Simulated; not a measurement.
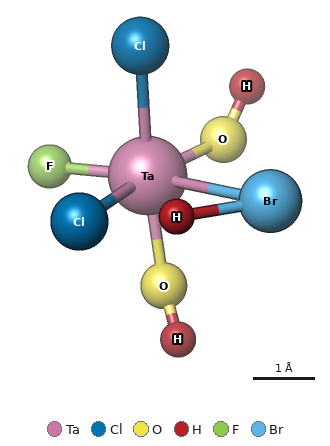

Figure 1. The input geometry (ball-and-stick view, seen at an oblique angle). Sticks mark near contacts. Bond lengths as drawn: Br–H 1.67 Å, Br–Ta 2.86 Å, Cl–Ta 2.37 to 2.60 Å, F–Ta 1.87 Å, H–O 0.97 to 0.98 Å and O–Ta 1.88 to 1.89 Å.

## Run report: TaH3BrCl2O2F, molecular dynamics (part 1 of 3)

System: TaH3BrCl2O2F.
Method: RKS PBE/def2-SVP.

It belongs to a series of runs on one base structure; here: dynamics from the highest image of the converged band.

**Input file**
```yaml
crystal:
  periodic: [false, false, false]
  atoms:
    - { symbol: Ta, position_ang: [-0.179601, 0.109783, 0.229063] }
    - { symbol: Cl, position_ang: [2.27117, -0.771205, 0.288536] }
    - { symbol: Cl, position_ang: [0.004261, 0.097723, 2.586916] }
    - { symbol: O, position_ang: [0.095259, 0.338547, -1.62049] }
    - { symbol: H, position_ang: [0.643268, 0.608168, -2.375808] }
    - { symbol: O, position_ang: [-1.702357, 1.223402, 0.323668] }
    - { symbol: H, position_ang: [-2.157362, 1.603495, 1.097879] }
    - { symbol: F, position_ang: [-0.916791, -1.610686, 0.131064] }
    - { symbol: Br, position_ang: [1.581211, 2.36011, 0.400998] }
    - { symbol: H, position_ang: [2.321541, 0.868066, 0.390673] }
basis:
  gaussian: { orbitals: def2-SVP }
hamiltonian:
  xc: pbe
md:
  timestep: 0.5
  n_steps: 200
  ensemble: nve
  temperature: 100.0
  initial_velocities: maxwell_boltzmann
  seed: 6876
```

Hardware: 4 threads of Intel Xeon @ 2.50GHz (Skylake/Cascade Lake), 12 GiB of memory available, shared host.

Launched with:
```bash
dft run input.yaml --threads 4 --pin off --max-ram 5120MiB --backend cpu --events-out ev --progress --plain --runs-dir out
```

**The program's output**
```
Engine: dft, x86_64-unknown-linux-gnu
Functional definition: PBE
  parameter kappa = 0.804
  parameter beta = 0.06672455060314922
  exchange = pbe_x(kappa = kappa, mu = beta*pi^2/3)
  correlation = pbe_c(beta = beta)
1647 factors; their error is unknown
mean field evaluation 1: about -103449.5220 eV, gradient 8.8e1 eV
mean field evaluation 2: about -103175.9512 eV, gradient 3.3e2 eV
mean field evaluation 4: about -103460.5091 eV, gradient 3.9e1 eV
mean field evaluation 8: about -103463.3057 eV, gradient 5.7e-1 eV
mean field evaluation 16: about -103463.1913 eV, gradient 9.0e-3 eV
mean field -103463.19128148 eV, -3802.2021497245 hartree, gradient 5.3e-5 eV, S^2 0.000000; 0 other end points of the search recorded, 0 dependent functions left out
the calculation of the forces begins
reference -103463.19134602 eV, -3802.2021520963 hartree; 55, 55 occupied and 102, 102 virtual orbitals, 1647 factors
md step     0: t =     0.00 fs  T =   100.0 K  F+E_penalty+E_count = -103463.19128148 eV  E_kin = 0.103408 eV  conserved = -103463.08787348 eV  (34 SCF iters)
these checks for a lower state are left out or cut short: starts, cluster_reference, orbital_swaps, neighbouring_geometries, increment
1647 factors; their error is unknown
mean field -103463.18981520 eV, -3802.2020958398 hartree, gradient 1.7e-5 eV, S^2 0.000000; 0 other end points of the search recorded, 0 dependent functions left out
the calculation of the forces begins
reference -103463.18987974 eV, -3802.2020982115 hartree; 55, 55 occupied and 102, 102 virtual orbitals, 1647 factors
md step     1: t =     0.50 fs  T =    98.6 K  F+E_penalty+E_count = -103463.18981520 eV  E_kin = 0.101982 eV  conserved = -103463.08783361 eV  (33 SCF iters)
[... from here on the SCF iterations and repeated set-up lines of each step are left out, up to the last step ...]
md step     2: t =     1.00 fs  T =    95.1 K  F+E_penalty+E_count = -103463.18605870 eV  E_kin = 0.098317 eV  conserved = -103463.08774193 eV  (33 SCF iters)
md step     3: t =     1.50 fs  T =    90.7 K  F+E_penalty+E_count = -103463.18143528 eV  E_kin = 0.093793 eV  conserved = -103463.08764190 eV  (33 SCF iters)
md step     4: t =     2.00 fs  T =    87.0 K  F+E_penalty+E_count = -103463.17751398 eV  E_kin = 0.089940 eV  conserved = -103463.08757397 eV  (33 SCF iters)
md step     5: t =     2.50 fs  T =    84.9 K  F+E_penalty+E_count = -103463.17536587 eV  E_kin = 0.087803 eV  conserved = -103463.08756314 eV  (33 SCF iters)
md step     6: t =     3.00 fs  T =    84.7 K  F+E_penalty+E_count = -103463.17516964 eV  E_kin = 0.087558 eV  conserved = -103463.08761152 eV  (33 SCF iters)
md step     7: t =     3.50 fs  T =    85.6 K  F+E_penalty+E_count = -103463.17616820 eV  E_kin = 0.088468 eV  conserved = -103463.08770044 eV  (33 SCF iters)
md step     8: t =     4.00 fs  T =    86.2 K  F+E_penalty+E_count = -103463.17697161 eV  E_kin = 0.089178 eV  conserved = -103463.08779398 eV  (34 SCF iters)
md step     9: t =     4.50 fs  T =    85.4 K  F+E_penalty+E_count = -103463.17613116 eV  E_kin = 0.088282 eV  conserved = -103463.08784886 eV  (34 SCF iters)
md step    10: t =     5.00 fs  T =    82.2 K  F+E_penalty+E_count = -103463.17281246 eV  E_kin = 0.084980 eV  conserved = -103463.08783267 eV  (34 SCF iters)
md step    11: t =     5.50 fs  T =    76.9 K  F+E_penalty+E_count = -103463.16728886 eV  E_kin = 0.079546 eV  conserved = -103463.08774290 eV  (34 SCF iters)
md step    12: t =     6.00 fs  T =    70.9 K  F+E_penalty+E_count = -103463.16095601 eV  E_kin = 0.073337 eV  conserved = -103463.08761884 eV  (34 SCF iters)
md step    13: t =     6.50 fs  T =    65.9 K  F+E_penalty+E_count = -103463.15572257 eV  E_kin = 0.068197 eV  conserved = -103463.08752529 eV  (34 SCF iters)
md step    14: t =     7.00 fs  T =    63.3 K  F+E_penalty+E_count = -103463.15301918 eV  E_kin = 0.065504 eV  conserved = -103463.08751518 eV  (33 SCF iters)
md step    15: t =     7.50 fs  T =    63.3 K  F+E_penalty+E_count = -103463.15300213 eV  E_kin = 0.065410 eV  conserved = -103463.08759256 eV  (34 SCF iters)
md step    16: t =     8.00 fs  T =    64.6 K  F+E_penalty+E_count = -103463.15449142 eV  E_kin = 0.066782 eV  conserved = -103463.08770977 eV  (34 SCF iters)
md step    17: t =     8.50 fs  T =    65.6 K  F+E_penalty+E_count = -103463.15568527 eV  E_kin = 0.067884 eV  conserved = -103463.08780094 eV  (34 SCF iters)
md step    18: t =     9.00 fs  T =    65.1 K  F+E_penalty+E_count = -103463.15515914 eV  E_kin = 0.067336 eV  conserved = -103463.08782308 eV  (34 SCF iters)
md step    19: t =     9.50 fs  T =    62.6 K  F+E_penalty+E_count = -103463.15253953 eV  E_kin = 0.064766 eV  conserved = -103463.08777384 eV  (34 SCF iters)
md step    20: t =    10.00 fs  T =    58.9 K  F+E_penalty+E_count = -103463.14856112 eV  E_kin = 0.060877 eV  conserved = -103463.08768382 eV  (35 SCF iters)
md step    21: t =    10.50 fs  T =    55.1 K  F+E_penalty+E_count = -103463.14460983 eV  E_kin = 0.057014 eV  conserved = -103463.08759544 eV  (34 SCF iters)
md step    22: t =    11.00 fs  T =    52.7 K  F+E_penalty+E_count = -103463.14206215 eV  E_kin = 0.054517 eV  conserved = -103463.08754516 eV  (34 SCF iters)
md step    23: t =    11.50 fs  T =    52.4 K  F+E_penalty+E_count = -103463.14170997 eV  E_kin = 0.054159 eV  conserved = -103463.08755110 eV  (34 SCF iters)
md step    24: t =    12.00 fs  T =    54.0 K  F+E_penalty+E_count = -103463.14345754 eV  E_kin = 0.055845 eV  conserved = -103463.08761265 eV  (33 SCF iters)
md step    25: t =    12.50 fs  T =    56.7 K  F+E_penalty+E_count = -103463.14634528 eV  E_kin = 0.058638 eV  conserved = -103463.08770702 eV  (34 SCF iters)
md step    26: t =    13.00 fs  T =    59.1 K  F+E_penalty+E_count = -103463.14890019 eV  E_kin = 0.061102 eV  conserved = -103463.08779857 eV  (34 SCF iters)
md step    27: t =    13.50 fs  T =    59.8 K  F+E_penalty+E_count = -103463.14971014 eV  E_kin = 0.061863 eV  conserved = -103463.08784685 eV  (34 SCF iters)
md step    28: t =    14.00 fs  T =    58.2 K  F+E_penalty+E_count = -103463.14805595 eV  E_kin = 0.060232 eV  conserved = -103463.08782382 eV  (34 SCF iters)
md step    29: t =    14.50 fs  T =    54.7 K  F+E_penalty+E_count = -103463.14433146 eV  E_kin = 0.056599 eV  conserved = -103463.08773246 eV  (34 SCF iters)
md step    30: t =    15.00 fs  T =    50.6 K  F+E_penalty+E_count = -103463.13997493 eV  E_kin = 0.052360 eV  conserved = -103463.08761451 eV  (34 SCF iters)
md step    31: t =    15.50 fs  T =    47.7 K  F+E_penalty+E_count = -103463.13681429 eV  E_kin = 0.049281 eV  conserved = -103463.08753307 eV  (33 SCF iters)
md step    32: t =    16.00 fs  T =    47.0 K  F+E_penalty+E_count = -103463.13609998 eV  E_kin = 0.048565 eV  conserved = -103463.08753526 eV  (34 SCF iters)
md step    33: t =    16.50 fs  T =    48.5 K  F+E_penalty+E_count = -103463.13779748 eV  E_kin = 0.050179 eV  conserved = -103463.08761869 eV  (34 SCF iters)
md step    34: t =    17.00 fs  T =    51.1 K  F+E_penalty+E_count = -103463.14062373 eV  E_kin = 0.052890 eV  conserved = -103463.08773330 eV  (34 SCF iters)
md step    35: t =    17.50 fs  T =    53.2 K  F+E_penalty+E_count = -103463.14280364 eV  E_kin = 0.054988 eV  conserved = -103463.08781519 eV  (34 SCF iters)
md step    36: t =    18.00 fs  T =    53.4 K  F+E_penalty+E_count = -103463.14303957 eV  E_kin = 0.055213 eV  conserved = -103463.08782635 eV  (34 SCF iters)
md step    37: t =    18.50 fs  T =    51.6 K  F+E_penalty+E_count = -103463.14111339 eV  E_kin = 0.053345 eV  conserved = -103463.08776876 eV  (34 SCF iters)
md step    38: t =    19.00 fs  T =    48.5 K  F+E_penalty+E_count = -103463.13787922 eV  E_kin = 0.050204 eV  conserved = -103463.08767488 eV  (34 SCF iters)
md step    39: t =    19.50 fs  T =    45.6 K  F+E_penalty+E_count = -103463.13477702 eV  E_kin = 0.047190 eV  conserved = -103463.08758664 eV  (34 SCF iters)
md step    40: t =    20.00 fs  T =    44.1 K  F+E_penalty+E_count = -103463.13317755 eV  E_kin = 0.045639 eV  conserved = -103463.08753812 eV  (34 SCF iters)
md step    41: t =    20.50 fs  T =    44.8 K  F+E_penalty+E_count = -103463.13383773 eV  E_kin = 0.046291 eV  conserved = -103463.08754651 eV  (35 SCF iters)
md step    42: t =    21.00 fs  T =    47.4 K  F+E_penalty+E_count = -103463.13662697 eV  E_kin = 0.049019 eV  conserved = -103463.08760841 eV  (34 SCF iters)
md step    43: t =    21.50 fs  T =    51.1 K  F+E_penalty+E_count = -103463.14058001 eV  E_kin = 0.052879 eV  conserved = -103463.08770142 eV  (34 SCF iters)
md step    44: t =    22.00 fs  T =    54.6 K  F+E_penalty+E_count = -103463.14425318 eV  E_kin = 0.056463 eV  conserved = -103463.08778971 eV  (34 SCF iters)
md step    45: t =    22.50 fs  T =    56.5 K  F+E_penalty+E_count = -103463.14629442 eV  E_kin = 0.058460 eV  conserved = -103463.08783409 eV  (34 SCF iters)
md step    46: t =    23.00 fs  T =    56.3 K  F+E_penalty+E_count = -103463.14605382 eV  E_kin = 0.058245 eV  conserved = -103463.08780844 eV  (34 SCF iters)
md step    47: t =    23.50 fs  T =    54.4 K  F+E_penalty+E_count = -103463.14397120 eV  E_kin = 0.056253 eV  conserved = -103463.08771817 eV  (34 SCF iters)
md step    48: t =    24.00 fs  T =    52.1 K  F+E_penalty+E_count = -103463.14146856 eV  E_kin = 0.053862 eV  conserved = -103463.08760667 eV  (34 SCF iters)
md step    49: t =    24.50 fs  T =    51.0 K  F+E_penalty+E_count = -103463.14026930 eV  E_kin = 0.052732 eV  conserved = -103463.08753698 eV  (34 SCF iters)
md step    50: t =    25.00 fs  T =    52.1 K  F+E_penalty+E_count = -103463.14143972 eV  E_kin = 0.053887 eV  conserved = -103463.08755251 eV  (33 SCF iters)
md step    51: t =    25.50 fs  T =    55.2 K  F+E_penalty+E_count = -103463.14473817 eV  E_kin = 0.057092 eV  conserved = -103463.08764572 eV  (34 SCF iters)
md step    52: t =    26.00 fs  T =    59.0 K  F+E_penalty+E_count = -103463.14872970 eV  E_kin = 0.060967 eV  conserved = -103463.08776311 eV  (34 SCF iters)
md step    53: t =    26.50 fs  T =    61.7 K  F+E_penalty+E_count = -103463.15159613 eV  E_kin = 0.063755 eV  conserved = -103463.08784144 eV  (34 SCF iters)
md step    54: t =    27.00 fs  T =    62.1 K  F+E_penalty+E_count = -103463.15210123 eV  E_kin = 0.064256 eV  conserved = -103463.08784573 eV  (34 SCF iters)
md step    55: t =    27.50 fs  T =    60.3 K  F+E_penalty+E_count = -103463.15014301 eV  E_kin = 0.062361 eV  conserved = -103463.08778206 eV  (34 SCF iters)
md step    56: t =    28.00 fs  T =    57.1 K  F+E_penalty+E_count = -103463.14668205 eV  E_kin = 0.058997 eV  conserved = -103463.08768495 eV  (34 SCF iters)
md step    57: t =    28.50 fs  T =    53.8 K  F+E_penalty+E_count = -103463.14321446 eV  E_kin = 0.055617 eV  conserved = -103463.08759766 eV  (34 SCF iters)
md step    58: t =    29.00 fs  T =    51.8 K  F+E_penalty+E_count = -103463.14110527 eV  E_kin = 0.053553 eV  conserved = -103463.08755271 eV  (34 SCF iters)
md step    59: t =    29.50 fs  T =    51.7 K  F+E_penalty+E_count = -103463.14106359 eV  E_kin = 0.053499 eV  conserved = -103463.08756483 eV  (33 SCF iters)
md step    60: t =    30.00 fs  T =    53.5 K  F+E_penalty+E_count = -103463.14290210 eV  E_kin = 0.055274 eV  conserved = -103463.08762831 eV  (34 SCF iters)
md step    61: t =    30.50 fs  T =    56.0 K  F+E_penalty+E_count = -103463.14562566 eV  E_kin = 0.057906 eV  conserved = -103463.08771928 eV  (34 SCF iters)
md step    62: t =    31.00 fs  T =    58.0 K  F+E_penalty+E_count = -103463.14781778 eV  E_kin = 0.060017 eV  conserved = -103463.08780036 eV  (35 SCF iters)
md step    63: t =    31.50 fs  T =    58.4 K  F+E_penalty+E_count = -103463.14823238 eV  E_kin = 0.060400 eV  conserved = -103463.08783230 eV  (34 SCF iters)
md step    64: t =    32.00 fs  T =    56.7 K  F+E_penalty+E_count = -103463.14640221 eV  E_kin = 0.058610 eV  conserved = -103463.08779182 eV  (34 SCF iters)
md step    65: t =    32.50 fs  T =    53.5 K  F+E_penalty+E_count = -103463.14298285 eV  E_kin = 0.055293 eV  conserved = -103463.08768969 eV  (34 SCF iters)
md step    66: t =    33.00 fs  T =    50.3 K  F+E_penalty+E_count = -103463.13956272 eV  E_kin = 0.051987 eV  conserved = -103463.08757547 eV  (34 SCF iters)
md step    67: t =    33.50 fs  T =    48.7 K  F+E_penalty+E_count = -103463.13789661 eV  E_kin = 0.050383 eV  conserved = -103463.08751325 eV  (34 SCF iters)
md step    68: t =    34.00 fs  T =    49.7 K  F+E_penalty+E_count = -103463.13893098 eV  E_kin = 0.051390 eV  conserved = -103463.08754118 eV  (33 SCF iters)
md step    69: t =    34.50 fs  T =    52.8 K  F+E_penalty+E_count = -103463.14223766 eV  E_kin = 0.054595 eV  conserved = -103463.08764246 eV  (34 SCF iters)
md step    70: t =    35.00 fs  T =    56.6 K  F+E_penalty+E_count = -103463.14626844 eV  E_kin = 0.058511 eV  conserved = -103463.08775705 eV  (34 SCF iters)
md step    71: t =    35.50 fs  T =    59.4 K  F+E_penalty+E_count = -103463.14925839 eV  E_kin = 0.061436 eV  conserved = -103463.08782278 eV  (34 SCF iters)
md step    72: t =    36.00 fs  T =    60.3 K  F+E_penalty+E_count = -103463.15017249 eV  E_kin = 0.062360 eV  conserved = -103463.08781236 eV  (34 SCF iters)
md step    73: t =    36.50 fs  T =    59.4 K  F+E_penalty+E_count = -103463.14914883 eV  E_kin = 0.061410 eV  conserved = -103463.08773920 eV  (34 SCF iters)
md step    74: t =    37.00 fs  T =    57.7 K  F+E_penalty+E_count = -103463.14730922 eV  E_kin = 0.059667 eV  conserved = -103463.08764256 eV  (34 SCF iters)
md step    75: t =    37.50 fs  T =    56.7 K  F+E_penalty+E_count = -103463.14615908 eV  E_kin = 0.058594 eV  conserved = -103463.08756505 eV  (34 SCF iters)
md step    76: t =    38.00 fs  T =    57.4 K  F+E_penalty+E_count = -103463.14691691 eV  E_kin = 0.059380 eV  conserved = -103463.08753674 eV  (33 SCF iters)
md step    77: t =    38.50 fs  T =    60.4 K  F+E_penalty+E_count = -103463.15003142 eV  E_kin = 0.062463 eV  conserved = -103463.08756800 eV  (33 SCF iters)
md step    78: t =    39.00 fs  T =    65.1 K  F+E_penalty+E_count = -103463.15501174 eV  E_kin = 0.067363 eV  conserved = -103463.08764834 eV  (33 SCF iters)
md step    79: t =    39.50 fs  T =    70.4 K  F+E_penalty+E_count = -103463.16059592 eV  E_kin = 0.072847 eV  conserved = -103463.08774888 eV  (34 SCF iters)
md step    80: t =    40.00 fs  T =    74.8 K  F+E_penalty+E_count = -103463.16521501 eV  E_kin = 0.077386 eV  conserved = -103463.08782900 eV  (34 SCF iters)
md step    81: t =    40.50 fs  T =    77.2 K  F+E_penalty+E_count = -103463.16763577 eV  E_kin = 0.079786 eV  conserved = -103463.08784979 eV  (34 SCF iters)
md step    82: t =    41.00 fs  T =    77.1 K  F+E_penalty+E_count = -103463.16755885 eV  E_kin = 0.079765 eV  conserved = -103463.08779417 eV  (34 SCF iters)
md step    83: t =    41.50 fs  T =    75.6 K  F+E_penalty+E_count = -103463.16586148 eV  E_kin = 0.078177 eV  conserved = -103463.08768438 eV  (34 SCF iters)
md step    84: t =    42.00 fs  T =    74.1 K  F+E_penalty+E_count = -103463.16423528 eV  E_kin = 0.076656 eV  conserved = -103463.08757956 eV  (33 SCF iters)
md step    85: t =    42.50 fs  T =    74.2 K  F+E_penalty+E_count = -103463.16428024 eV  E_kin = 0.076737 eV  conserved = -103463.08754297 eV  (33 SCF iters)
md step    86: t =    43.00 fs  T =    76.3 K  F+E_penalty+E_count = -103463.16654865 eV  E_kin = 0.078950 eV  conserved = -103463.08759910 eV  (33 SCF iters)
md step    87: t =    43.50 fs  T =    79.8 K  F+E_penalty+E_count = -103463.17018291 eV  E_kin = 0.082469 eV  conserved = -103463.08771437 eV  (33 SCF iters)
md step    88: t =    44.00 fs  T =    82.8 K  F+E_penalty+E_count = -103463.17342278 eV  E_kin = 0.085602 eV  conserved = -103463.08782074 eV  (34 SCF iters)
md step    89: t =    44.50 fs  T =    83.9 K  F+E_penalty+E_count = -103463.17462806 eV  E_kin = 0.086766 eV  conserved = -103463.08786222 eV  (34 SCF iters)
md step    90: t =    45.00 fs  T =    82.5 K  F+E_penalty+E_count = -103463.17313983 eV  E_kin = 0.085315 eV  conserved = -103463.08782433 eV  (34 SCF iters)
md step    91: t =    45.50 fs  T =    79.1 K  F+E_penalty+E_count = -103463.16952504 eV  E_kin = 0.081793 eV  conserved = -103463.08773234 eV  (34 SCF iters)
md step    92: t =    46.00 fs  T =    75.0 K  F+E_penalty+E_count = -103463.16520458 eV  E_kin = 0.077574 eV  conserved = -103463.08763030 eV  (34 SCF iters)
md step    93: t =    46.50 fs  T =    71.8 K  F+E_penalty+E_count = -103463.16177037 eV  E_kin = 0.074210 eV  conserved = -103463.08755998 eV  (33 SCF iters)
md step    94: t =    47.00 fs  T =    70.4 K  F+E_penalty+E_count = -103463.16032979 eV  E_kin = 0.072784 eV  conserved = -103463.08754599 eV  (33 SCF iters)
md step    95: t =    47.50 fs  T =    71.1 K  F+E_penalty+E_count = -103463.16110484 eV  E_kin = 0.073513 eV  conserved = -103463.08759165 eV  (33 SCF iters)
md step    96: t =    48.00 fs  T =    73.2 K  F+E_penalty+E_count = -103463.16337450 eV  E_kin = 0.075695 eV  conserved = -103463.08767974 eV  (33 SCF iters)
md step    97: t =    48.50 fs  T =    75.4 K  F+E_penalty+E_count = -103463.16575904 eV  E_kin = 0.077984 eV  conserved = -103463.08777496 eV  (33 SCF iters)
md step    98: t =    49.00 fs  T =    76.3 K  F+E_penalty+E_count = -103463.16678238 eV  E_kin = 0.078948 eV  conserved = -103463.08783396 eV  (33 SCF iters)
md step    99: t =    49.50 fs  T =    75.2 K  F+E_penalty+E_count = -103463.16554978 eV  E_kin = 0.077727 eV  conserved = -103463.08782278 eV  (33 SCF iters)
md step   100: t =    50.00 fs  T =    72.1 K  F+E_penalty+E_count = -103463.16226410 eV  E_kin = 0.074526 eV  conserved = -103463.08773794 eV  (33 SCF iters)
md step   101: t =    50.50 fs  T =    68.3 K  F+E_penalty+E_count = -103463.15825357 eV  E_kin = 0.070634 eV  conserved = -103463.08761929 eV  (33 SCF iters)
md step   102: t =    51.00 fs  T =    65.6 K  F+E_penalty+E_count = -103463.15534386 eV  E_kin = 0.067809 eV  conserved = -103463.08753499 eV  (33 SCF iters)
md step   103: t =    51.50 fs  T =    65.1 K  F+E_penalty+E_count = -103463.15482054 eV  E_kin = 0.067281 eV  conserved = -103463.08753915 eV  (33 SCF iters)
md step   104: t =    52.00 fs  T =    66.7 K  F+E_penalty+E_count = -103463.15661834 eV  E_kin = 0.068986 eV  conserved = -103463.08763229 eV  (34 SCF iters)
md step   105: t =    52.50 fs  T =    69.2 K  F+E_penalty+E_count = -103463.15931925 eV  E_kin = 0.071560 eV  conserved = -103463.08775916 eV  (33 SCF iters)
md step   106: t =    53.00 fs  T =    70.7 K  F+E_penalty+E_count = -103463.16097923 eV  E_kin = 0.073131 eV  conserved = -103463.08784862 eV  (33 SCF iters)
```

Time and hardware: the PBE/def2-SVP dynamics run behind this (10 atoms in its input) took 12 min (wall time) on 4 threads of Intel Xeon Platinum 8259CL (Skylake/Cascade Lake). The machine was shared with other jobs. The program was a development build.
